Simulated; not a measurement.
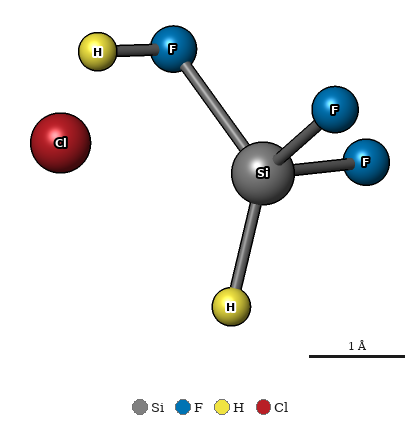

*The input geometry (ball-and-stick view, seen at a tilt).*

# Run report: SiH2ClF3, molecular dynamics (part 1 of 3)

- system: SiH2ClF3
- method: RHF/def2-SVP

It belongs to a series of runs on one base structure; here: dynamics from the highest image of the converged band.

Input:
```yaml
crystal:
  periodic: [false, false, false]
  atoms:
    - { symbol: Si, position_ang: [-0.205281, 0.038674, -0.06758] }
    - { symbol: F, position_ang: [-0.046397, -0.116152, 1.744934] }
    - { symbol: F, position_ang: [1.39321, 0.085316, -0.131609] }
    - { symbol: H, position_ang: [-0.563753, 1.258889, -0.750547] }
    - { symbol: F, position_ang: [-0.507308, -1.400804, -0.646175] }
    - { symbol: Cl, position_ang: [-2.427517, 0.113908, 0.933516] }
    - { symbol: H, position_ang: [-1.052754, -0.08583, 1.92746] }
basis:
  gaussian: { orbitals: def2-SVP }
hamiltonian:
  xc: hf
md:
  timestep: 0.5
  n_steps: 200
  ensemble: nve
  temperature: 100.0
  initial_velocities: maxwell_boltzmann
  seed: 10593
```

Machine: 1 thread of Arm Neoverse V1, 24 GiB of memory available, shared host.

Launched with:
```bash
dft run input.yaml --threads 1 --pin off --max-ram 2048MiB --backend cpu --events-out ev --progress --plain --runs-dir out
```

The program's output:
```
Engine: dft, aarch64-unknown-linux-gnu
Functional definition: HF
  exchange = exact_x
  correlation = 0
866 factors; integrals over basis functions are off by at most 4.6e-4 eV
mean field evaluation 1: about -28502.4379 eV, gradient 3.8e1 eV
mean field evaluation 2: about -28502.4608 eV, gradient 3.8e1 eV
mean field evaluation 4: about -28505.1970 eV, gradient 2.2e0 eV
mean field evaluation 8: about -28505.2152 eV, gradient 8.4e-5 eV
mean field -28505.21522105 eV, -1047.5473378449 hartree, gradient 2.4e-5 eV, S^2 0.000000; 0 other end points of the search recorded, 0 dependent functions left out
the calculation of the forces begins
reference -28505.21522105 eV, -1047.5473378449 hartree; 30, 30 occupied and 58, 58 virtual orbitals, 866 factors
md step     0: t =     0.00 fs  T =   100.0 K  F+E_penalty+E_count = -28505.21522105 eV  E_kin = 0.064630 eV  conserved = -28505.15059105 eV  (33 SCF iters)
these checks for a lower state are left out or cut short: starts, cluster_reference, orbital_swaps, neighbouring_geometries, increment
866 factors; integrals over basis functions are off by at most 4.6e-4 eV
mean field evaluation 16: about -28505.2147 eV, gradient 7.3e-6 eV
mean field -28505.21466900 eV, -1047.5473175572 hartree, gradient 1.6e-5 eV, S^2 0.000000; 0 other end points of the search recorded, 0 dependent functions left out
the calculation of the forces begins
reference -28505.21466900 eV, -1047.5473175572 hartree; 30, 30 occupied and 58, 58 virtual orbitals, 866 factors
md step     1: t =     0.50 fs  T =    99.2 K  F+E_penalty+E_count = -28505.21466900 eV  E_kin = 0.064083 eV  conserved = -28505.15058562 eV  (27 SCF iters)
[... from here on the SCF iterations and repeated set-up lines of each step are left out, up to the last step ...]
md step     2: t =     1.00 fs  T =    96.7 K  F+E_penalty+E_count = -28505.21306867 eV  E_kin = 0.062499 eV  conserved = -28505.15056972 eV  (27 SCF iters)
md step     3: t =     1.50 fs  T =    93.0 K  F+E_penalty+E_count = -28505.21067153 eV  E_kin = 0.060125 eV  conserved = -28505.15054646 eV  (27 SCF iters)
md step     4: t =     2.00 fs  T =    88.7 K  F+E_penalty+E_count = -28505.20784374 eV  E_kin = 0.057323 eV  conserved = -28505.15052092 eV  (27 SCF iters)
md step     5: t =     2.50 fs  T =    84.3 K  F+E_penalty+E_count = -28505.20498621 eV  E_kin = 0.054487 eV  conserved = -28505.15049900 eV  (26 SCF iters)
md step     6: t =     3.00 fs  T =    80.4 K  F+E_penalty+E_count = -28505.20244293 eV  E_kin = 0.051957 eV  conserved = -28505.15048572 eV  (27 SCF iters)
md step     7: t =     3.50 fs  T =    77.3 K  F+E_penalty+E_count = -28505.20042289 eV  E_kin = 0.049939 eV  conserved = -28505.15048379 eV  (27 SCF iters)
md step     8: t =     4.00 fs  T =    75.0 K  F+E_penalty+E_count = -28505.19895793 eV  E_kin = 0.048465 eV  conserved = -28505.15049278 eV  (27 SCF iters)
md step     9: t =     4.50 fs  T =    73.3 K  F+E_penalty+E_count = -28505.19790925 eV  E_kin = 0.047400 eV  conserved = -28505.15050932 eV  (26 SCF iters)
md step    10: t =     5.00 fs  T =    71.9 K  F+E_penalty+E_count = -28505.19701962 eV  E_kin = 0.046491 eV  conserved = -28505.15052813 eV  (27 SCF iters)
md step    11: t =     5.50 fs  T =    70.3 K  F+E_penalty+E_count = -28505.19599535 eV  E_kin = 0.045452 eV  conserved = -28505.15054363 eV  (26 SCF iters)
md step    12: t =     6.00 fs  T =    68.1 K  F+E_penalty+E_count = -28505.19459339 eV  E_kin = 0.044042 eV  conserved = -28505.15055134 eV  (27 SCF iters)
md step    13: t =     6.50 fs  T =    65.2 K  F+E_penalty+E_count = -28505.19269114 eV  E_kin = 0.042142 eV  conserved = -28505.15054916 eV  (27 SCF iters)
md step    14: t =     7.00 fs  T =    61.6 K  F+E_penalty+E_count = -28505.19032176 eV  E_kin = 0.039785 eV  conserved = -28505.15053725 eV  (26 SCF iters)
md step    15: t =     7.50 fs  T =    57.5 K  F+E_penalty+E_count = -28505.18767118 eV  E_kin = 0.037153 eV  conserved = -28505.15051818 eV  (25 SCF iters)
md step    16: t =     8.00 fs  T =    53.4 K  F+E_penalty+E_count = -28505.18503936 eV  E_kin = 0.034543 eV  conserved = -28505.15049588 eV  (26 SCF iters)
md step    17: t =     8.50 fs  T =    50.0 K  F+E_penalty+E_count = -28505.18277797 eV  E_kin = 0.032303 eV  conserved = -28505.15047491 eV  (26 SCF iters)
md step    18: t =     9.00 fs  T =    47.6 K  F+E_penalty+E_count = -28505.18121817 eV  E_kin = 0.030759 eV  conserved = -28505.15045952 eV  (27 SCF iters)
md step    19: t =     9.50 fs  T =    46.7 K  F+E_penalty+E_count = -28505.18060339 eV  E_kin = 0.030151 eV  conserved = -28505.15045279 eV  (26 SCF iters)
md step    20: t =    10.00 fs  T =    47.3 K  F+E_penalty+E_count = -28505.18104005 eV  E_kin = 0.030584 eV  conserved = -28505.15045614 eV  (26 SCF iters)
md step    21: t =    10.50 fs  T =    49.5 K  F+E_penalty+E_count = -28505.18247527 eV  E_kin = 0.032006 eV  conserved = -28505.15046903 eV  (26 SCF iters)
md step    22: t =    11.00 fs  T =    52.9 K  F+E_penalty+E_count = -28505.18470555 eV  E_kin = 0.034217 eV  conserved = -28505.15048902 eV  (26 SCF iters)
md step    23: t =    11.50 fs  T =    57.1 K  F+E_penalty+E_count = -28505.18741524 eV  E_kin = 0.036903 eV  conserved = -28505.15051229 eV  (26 SCF iters)
md step    24: t =    12.00 fs  T =    61.4 K  F+E_penalty+E_count = -28505.19023747 eV  E_kin = 0.039703 eV  conserved = -28505.15053432 eV  (34 SCF iters)
md step    25: t =    12.50 fs  T =    65.4 K  F+E_penalty+E_count = -28505.19282624 eV  E_kin = 0.042276 eV  conserved = -28505.15055063 eV  (25 SCF iters)
md step    26: t =    13.00 fs  T =    68.7 K  F+E_penalty+E_count = -28505.19492643 eV  E_kin = 0.044369 eV  conserved = -28505.15055789 eV  (25 SCF iters)
md step    27: t =    13.50 fs  T =    71.0 K  F+E_penalty+E_count = -28505.19642620 eV  E_kin = 0.045872 eV  conserved = -28505.15055459 eV  (26 SCF iters)
md step    28: t =    14.00 fs  T =    72.5 K  F+E_penalty+E_count = -28505.19737999 eV  E_kin = 0.046838 eV  conserved = -28505.15054161 eV  (25 SCF iters)
md step    29: t =    14.50 fs  T =    73.5 K  F+E_penalty+E_count = -28505.19799396 eV  E_kin = 0.047472 eV  conserved = -28505.15052219 eV  (26 SCF iters)
md step    30: t =    15.00 fs  T =    74.4 K  F+E_penalty+E_count = -28505.19857404 eV  E_kin = 0.048073 eV  conserved = -28505.15050138 eV  (27 SCF iters)
md step    31: t =    15.50 fs  T =    75.8 K  F+E_penalty+E_count = -28505.19944683 eV  E_kin = 0.048962 eV  conserved = -28505.15048483 eV  (26 SCF iters)
md step    32: t =    16.00 fs  T =    78.0 K  F+E_penalty+E_count = -28505.20087184 eV  E_kin = 0.050395 eV  conserved = -28505.15047710 eV  (26 SCF iters)
md step    33: t =    16.50 fs  T =    81.2 K  F+E_penalty+E_count = -28505.20296958 eV  E_kin = 0.052489 eV  conserved = -28505.15048054 eV  (26 SCF iters)
md step    34: t =    17.00 fs  T =    85.4 K  F+E_penalty+E_count = -28505.20568580 eV  E_kin = 0.055191 eV  conserved = -28505.15049439 eV  (27 SCF iters)
md step    35: t =    17.50 fs  T =    90.2 K  F+E_penalty+E_count = -28505.20880374 eV  E_kin = 0.058289 eV  conserved = -28505.15051501 eV  (27 SCF iters)
md step    36: t =    18.00 fs  T =    95.1 K  F+E_penalty+E_count = -28505.21200087 eV  E_kin = 0.061464 eV  conserved = -28505.15053690 eV  (27 SCF iters)
md step    37: t =    18.50 fs  T =    99.6 K  F+E_penalty+E_count = -28505.21493398 eV  E_kin = 0.064379 eV  conserved = -28505.15055449 eV  (27 SCF iters)
md step    38: t =    19.00 fs  T =   103.3 K  F+E_penalty+E_count = -28505.21732785 eV  E_kin = 0.066765 eV  conserved = -28505.15056330 eV  (26 SCF iters)
md step    39: t =    19.50 fs  T =   106.0 K  F+E_penalty+E_count = -28505.21904478 eV  E_kin = 0.068484 eV  conserved = -28505.15056120 eV  (26 SCF iters)
md step    40: t =    20.00 fs  T =   107.6 K  F+E_penalty+E_count = -28505.22011798 eV  E_kin = 0.069569 eV  conserved = -28505.15054886 eV  (25 SCF iters)
md step    41: t =    20.50 fs  T =   108.6 K  F+E_penalty+E_count = -28505.22074286 eV  E_kin = 0.070214 eV  conserved = -28505.15052911 eV  (26 SCF iters)
md step    42: t =    21.00 fs  T =   109.4 K  F+E_penalty+E_count = -28505.22123247 eV  E_kin = 0.070726 eV  conserved = -28505.15050629 eV  (26 SCF iters)
md step    43: t =    21.50 fs  T =   110.6 K  F+E_penalty+E_count = -28505.22194912 eV  E_kin = 0.071464 eV  conserved = -28505.15048512 eV  (26 SCF iters)
md step    44: t =    22.00 fs  T =   112.6 K  F+E_penalty+E_count = -28505.22322965 eV  E_kin = 0.072760 eV  conserved = -28505.15046973 eV  (25 SCF iters)
md step    45: t =    22.50 fs  T =   115.8 K  F+E_penalty+E_count = -28505.22532040 eV  E_kin = 0.074858 eV  conserved = -28505.15046249 eV  (25 SCF iters)
md step    46: t =    23.00 fs  T =   120.5 K  F+E_penalty+E_count = -28505.22833597 eV  E_kin = 0.077871 eV  conserved = -28505.15046450 eV  (26 SCF iters)
md step    47: t =    23.50 fs  T =   126.5 K  F+E_penalty+E_count = -28505.23224511 eV  E_kin = 0.081770 eV  conserved = -28505.15047464 eV  (26 SCF iters)
md step    48: t =    24.00 fs  T =   133.7 K  F+E_penalty+E_count = -28505.23688701 eV  E_kin = 0.086397 eV  conserved = -28505.15049049 eV  (25 SCF iters)
md step    49: t =    24.50 fs  T =   141.6 K  F+E_penalty+E_count = -28505.24200965 eV  E_kin = 0.091501 eV  conserved = -28505.15050872 eV  (25 SCF iters)
md step    50: t =    25.00 fs  T =   149.8 K  F+E_penalty+E_count = -28505.24732255 eV  E_kin = 0.096797 eV  conserved = -28505.15052589 eV  (25 SCF iters)
md step    51: t =    25.50 fs  T =   157.8 K  F+E_penalty+E_count = -28505.25255261 eV  E_kin = 0.102014 eV  conserved = -28505.15053883 eV  (34 SCF iters)
md step    52: t =    26.00 fs  T =   165.5 K  F+E_penalty+E_count = -28505.25749416 eV  E_kin = 0.106949 eV  conserved = -28505.15054531 eV  (26 SCF iters)
md step    53: t =    26.50 fs  T =   172.5 K  F+E_penalty+E_count = -28505.26204402 eV  E_kin = 0.111500 eV  conserved = -28505.15054446 eV  (26 SCF iters)
md step    54: t =    27.00 fs  T =   179.0 K  F+E_penalty+E_count = -28505.26621545 eV  E_kin = 0.115679 eV  conserved = -28505.15053689 eV  (26 SCF iters)
md step    55: t =    27.50 fs  T =   185.1 K  F+E_penalty+E_count = -28505.27012778 eV  E_kin = 0.119603 eV  conserved = -28505.15052467 eV  (34 SCF iters)
md step    56: t =    28.00 fs  T =   191.0 K  F+E_penalty+E_count = -28505.27397357 eV  E_kin = 0.123463 eV  conserved = -28505.15051075 eV  (34 SCF iters)
md step    57: t =    28.50 fs  T =   197.2 K  F+E_penalty+E_count = -28505.27797145 eV  E_kin = 0.127473 eV  conserved = -28505.15049859 eV  (33 SCF iters)
md step    58: t =    29.00 fs  T =   204.0 K  F+E_penalty+E_count = -28505.28231512 eV  E_kin = 0.131825 eV  conserved = -28505.15049055 eV  (33 SCF iters)
md step    59: t =    29.50 fs  T =   211.4 K  F+E_penalty+E_count = -28505.28713410 eV  E_kin = 0.136646 eV  conserved = -28505.15048800 eV  (33 SCF iters)
md step    60: t =    30.00 fs  T =   219.7 K  F+E_penalty+E_count = -28505.29247212 eV  E_kin = 0.141981 eV  conserved = -28505.15049119 eV  (34 SCF iters)
md step    61: t =    30.50 fs  T =   228.7 K  F+E_penalty+E_count = -28505.29828369 eV  E_kin = 0.147785 eV  conserved = -28505.15049912 eV  (34 SCF iters)
md step    62: t =    31.00 fs  T =   238.2 K  F+E_penalty+E_count = -28505.30444423 eV  E_kin = 0.153933 eV  conserved = -28505.15051096 eV  (34 SCF iters)
md step    63: t =    31.50 fs  T =   247.9 K  F+E_penalty+E_count = -28505.31076473 eV  E_kin = 0.160239 eV  conserved = -28505.15052544 eV  (34 SCF iters)
md step    64: t =    32.00 fs  T =   257.6 K  F+E_penalty+E_count = -28505.31701374 eV  E_kin = 0.166473 eV  conserved = -28505.15054049 eV  (34 SCF iters)
md step    65: t =    32.50 fs  T =   266.7 K  F+E_penalty+E_count = -28505.32295271 eV  E_kin = 0.172400 eV  conserved = -28505.15055232 eV  (34 SCF iters)
md step    66: t =    33.00 fs  T =   275.2 K  F+E_penalty+E_count = -28505.32839182 eV  E_kin = 0.177834 eV  conserved = -28505.15055744 eV  (34 SCF iters)
md step    67: t =    33.50 fs  T =   282.7 K  F+E_penalty+E_count = -28505.33325259 eV  E_kin = 0.182700 eV  conserved = -28505.15055231 eV  (34 SCF iters)
md step    68: t =    34.00 fs  T =   289.5 K  F+E_penalty+E_count = -28505.33761986 eV  E_kin = 0.187084 eV  conserved = -28505.15053621 eV  (34 SCF iters)
md step    69: t =    34.50 fs  T =   295.9 K  F+E_penalty+E_count = -28505.34175194 eV  E_kin = 0.191240 eV  conserved = -28505.15051206 eV  (34 SCF iters)
md step    70: t =    35.00 fs  T =   302.6 K  F+E_penalty+E_count = -28505.34603450 eV  E_kin = 0.195549 eV  conserved = -28505.15048570 eV  (34 SCF iters)
md step    71: t =    35.50 fs  T =   310.1 K  F+E_penalty+E_count = -28505.35088648 eV  E_kin = 0.200422 eV  conserved = -28505.15046437 eV  (35 SCF iters)
md step    72: t =    36.00 fs  T =   319.0 K  F+E_penalty+E_count = -28505.35664506 eV  E_kin = 0.206191 eV  conserved = -28505.15045430 eV  (35 SCF iters)
md step    73: t =    36.50 fs  T =   329.6 K  F+E_penalty+E_count = -28505.36346853 eV  E_kin = 0.213010 eV  conserved = -28505.15045847 eV  (34 SCF iters)
md step    74: t =    37.00 fs  T =   341.7 K  F+E_penalty+E_count = -28505.37129151 eV  E_kin = 0.220816 eV  conserved = -28505.15047507 eV  (34 SCF iters)
md step    75: t =    37.50 fs  T =   354.9 K  F+E_penalty+E_count = -28505.37985201 eV  E_kin = 0.229354 eV  conserved = -28505.15049839 eV  (34 SCF iters)
md step    76: t =    38.00 fs  T =   368.7 K  F+E_penalty+E_count = -28505.38878224 eV  E_kin = 0.238262 eV  conserved = -28505.15052058 eV  (34 SCF iters)
md step    77: t =    38.50 fs  T =   382.5 K  F+E_penalty+E_count = -28505.39773230 eV  E_kin = 0.247197 eV  conserved = -28505.15053487 eV  (34 SCF iters)
md step    78: t =    39.00 fs  T =   396.0 K  F+E_penalty+E_count = -28505.40647701 eV  E_kin = 0.255939 eV  conserved = -28505.15053825 eV  (34 SCF iters)
md step    79: t =    39.50 fs  T =   409.1 K  F+E_penalty+E_count = -28505.41496198 eV  E_kin = 0.264429 eV  conserved = -28505.15053270 eV  (33 SCF iters)
md step    80: t =    40.00 fs  T =   422.0 K  F+E_penalty+E_count = -28505.42327322 eV  E_kin = 0.272750 eV  conserved = -28505.15052319 eV  (34 SCF iters)
md step    81: t =    40.50 fs  T =   434.9 K  F+E_penalty+E_count = -28505.43155879 eV  E_kin = 0.281044 eV  conserved = -28505.15051466 eV  (34 SCF iters)
md step    82: t =    41.00 fs  T =   447.9 K  F+E_penalty+E_count = -28505.43995551 eV  E_kin = 0.289447 eV  conserved = -28505.15050853 eV  (34 SCF iters)
md step    83: t =    41.50 fs  T =   461.2 K  F+E_penalty+E_count = -28505.44856606 eV  E_kin = 0.298063 eV  conserved = -28505.15050275 eV  (34 SCF iters)
md step    84: t =    42.00 fs  T =   475.0 K  F+E_penalty+E_count = -28505.45748706 eV  E_kin = 0.306992 eV  conserved = -28505.15049494 eV  (34 SCF iters)
md step    85: t =    42.50 fs  T =   489.5 K  F+E_penalty+E_count = -28505.46684579 eV  E_kin = 0.316361 eV  conserved = -28505.15048502 eV  (33 SCF iters)
md step    86: t =    43.00 fs  T =   504.9 K  F+E_penalty+E_count = -28505.47679970 eV  E_kin = 0.326323 eV  conserved = -28505.15047661 eV  (33 SCF iters)
md step    87: t =    43.50 fs  T =   521.4 K  F+E_penalty+E_count = -28505.48748018 eV  E_kin = 0.337005 eV  conserved = -28505.15047522 eV  (34 SCF iters)
md step    88: t =    44.00 fs  T =   539.1 K  F+E_penalty+E_count = -28505.49890643 eV  E_kin = 0.348421 eV  conserved = -28505.15048542 eV  (34 SCF iters)
md step    89: t =    44.50 fs  T =   557.7 K  F+E_penalty+E_count = -28505.51091743 eV  E_kin = 0.360410 eV  conserved = -28505.15050723 eV  (34 SCF iters)
md step    90: t =    45.00 fs  T =   576.6 K  F+E_penalty+E_count = -28505.52317011 eV  E_kin = 0.372634 eV  conserved = -28505.15053569 eV  (34 SCF iters)
md step    91: t =    45.50 fs  T =   595.2 K  F+E_penalty+E_count = -28505.53521868 eV  E_kin = 0.384657 eV  conserved = -28505.15056161 eV  (34 SCF iters)
md step    92: t =    46.00 fs  T =   612.8 K  F+E_penalty+E_count = -28505.54665765 eV  E_kin = 0.396082 eV  conserved = -28505.15057537 eV  (34 SCF iters)
md step    93: t =    46.50 fs  T =   629.3 K  F+E_penalty+E_count = -28505.55727283 eV  E_kin = 0.406702 eV  conserved = -28505.15057103 eV  (35 SCF iters)
md step    94: t =    47.00 fs  T =   644.6 K  F+E_penalty+E_count = -28505.56713251 eV  E_kin = 0.416583 eV  conserved = -28505.15054994 eV  (34 SCF iters)
md step    95: t =    47.50 fs  T =   659.2 K  F+E_penalty+E_count = -28505.57656561 eV  E_kin = 0.426045 eV  conserved = -28505.15052093 eV  (34 SCF iters)
md step    96: t =    48.00 fs  T =   673.9 K  F+E_penalty+E_count = -28505.58602571 eV  E_kin = 0.435530 eV  conserved = -28505.15049585 eV  (34 SCF iters)
md step    97: t =    48.50 fs  T =   689.2 K  F+E_penalty+E_count = -28505.59590658 eV  E_kin = 0.445423 eV  conserved = -28505.15048368 eV  (34 SCF iters)
md step    98: t =    49.00 fs  T =   705.4 K  F+E_penalty+E_count = -28505.60640481 eV  E_kin = 0.455919 eV  conserved = -28505.15048546 eV  (34 SCF iters)
md step    99: t =    49.50 fs  T =   722.6 K  F+E_penalty+E_count = -28505.61750109 eV  E_kin = 0.467006 eV  conserved = -28505.15049535 eV  (34 SCF iters)
md step   100: t =    50.00 fs  T =   740.4 K  F+E_penalty+E_count = -28505.62904962 eV  E_kin = 0.478544 eV  conserved = -28505.15050514 eV  (34 SCF iters)
md step   101: t =    50.50 fs  T =   758.8 K  F+E_penalty+E_count = -28505.64090236 eV  E_kin = 0.490392 eV  conserved = -28505.15051029 eV  (34 SCF iters)
md step   102: t =    51.00 fs  T =   777.5 K  F+E_penalty+E_count = -28505.65298078 eV  E_kin = 0.502469 eV  conserved = -28505.15051153 eV  (33 SCF iters)
md step   103: t =    51.50 fs  T =   796.5 K  F+E_penalty+E_count = -28505.66526205 eV  E_kin = 0.514748 eV  conserved = -28505.15051421 eV  (34 SCF iters)
md step   104: t =    52.00 fs  T =   815.7 K  F+E_penalty+E_count = -28505.67770268 eV  E_kin = 0.527180 eV  conserved = -28505.15052286 eV  (34 SCF iters)
md step   105: t =    52.50 fs  T =   835.0 K  F+E_penalty+E_count = -28505.69016882 eV  E_kin = 0.539631 eV  conserved = -28505.15053770 eV  (34 SCF iters)
md step   106: t =    53.00 fs  T =   853.9 K  F+E_penalty+E_count = -28505.70243166 eV  E_kin = 0.551878 eV  conserved = -28505.15055366 eV  (34 SCF iters)
md step   107: t =    53.50 fs  T =   872.2 K  F+E_penalty+E_count = -28505.71424901 eV  E_kin = 0.563687 eV  conserved = -28505.15056190 eV  (34 SCF iters)
md step   108: t =    54.00 fs  T =   889.6 K  F+E_penalty+E_count = -28505.72550323 eV  E_kin = 0.574949 eV  conserved = -28505.15055441 eV  (34 SCF iters)
```

Cost: the run behind this (7 atoms in its input) took 4.5 min on one thread of Arm Neoverse V1. The machine was shared, and the program was a development build.
